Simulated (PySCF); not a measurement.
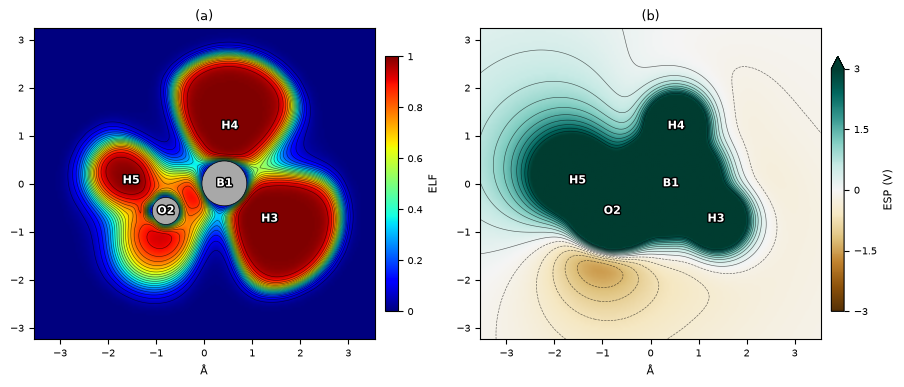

*BH3O (SMILES BO). (a) electron localisation function; (b) molecular electrostatic potential on the molecular plane. Grey discs cover the atomic cores in the ELF map.*

Geometry: PBE0-D3(BJ)/def2-TZVP.

The calculation used PBE0/pcSseg-2, SCF density, gas phase, non-relativistic in PySCF 2.14.0.

The calculation's input:

```
{"job": {"kind": "nmr", "xc": "PBE0", "basis": "pcSseg-2"}, "charge": 0, "multiplicity": 1}
B     -0.332279     0.028763     0.020374
O      0.907916    -0.451885    -0.197263
H     -1.245794    -0.658383    -0.331285
H     -0.490049     1.098788     0.544582
H      1.604348     0.138028     0.102576
```

Launched as:

```sh
OMP_NUM_THREADS=1 python probes_run.py task.json out
```

Question: What does the map show?

Answer: The section cuts through B, O and H sites. B–O (1.35 Å): the ELF peaks at about 0.90 between the atoms (a short, strongly polar bond). O–H (0.96 Å): the ELF climbs to about 1 towards the hydrogen, as it does in any bond to H; a covalent bond by its length. B–H (1.20 Å): the ELF climbs to about 1 towards the hydrogen; an ordinary covalent bond to hydrogen. The ELF also peaks beside O2, away from the bonds: lone-pair regions. Outside the dense part of the molecule the potential is most negative (−1.5 V) near O2.

The PBE0/pcSseg-2 NMR shielding run behind this (5 atoms in its input) took 4.6 s of wall time on one thread of AMD EPYC 7R43, with a peak memory of 0.39 GiB. The host was shared with other jobs, which can slow a run.
